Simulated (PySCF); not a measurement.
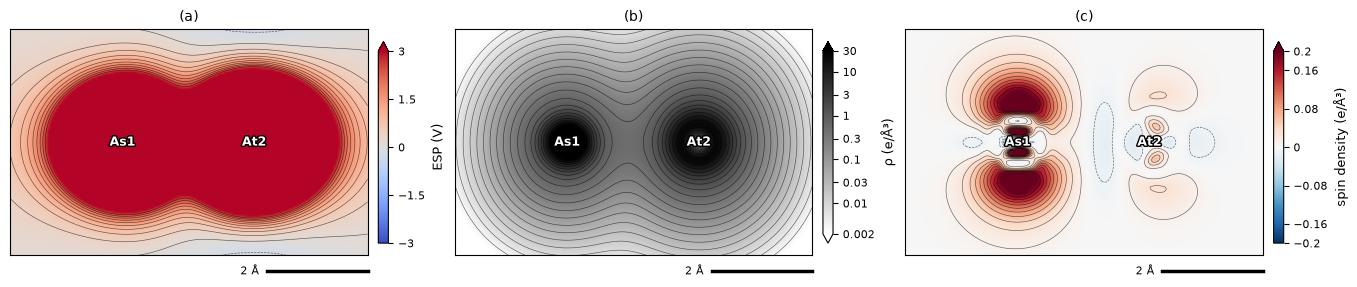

AsAt (triplet). (a) electrostatic potential; (b) electron density; (c) spin density on a plane that holds the molecular axis.

Core potentials replace the inner electrons of At.

Level of theory: PySCF 2.14.0, PBE0/cc-pVDZ(-PP), non-relativistic Hamiltonian with scalar-relativistic core potentials where named, at a bond length of 2.611 Å.

```xyz
2

As    0.0000    0.0000   -1.9244
At    0.0000    0.0000    0.6866
```

### Interpret the plot.

The plane passes through As and At nuclei.
As–At (2.61 Å): the density is about 0.51 e/Å³ at the midpoint.
The unpaired spin (2 electrons) lies mostly on As1 (about 1.8) and At2 (about 0.2), in electrons by Hirshfeld's partition.
The potential has no marked negative region in this plane.
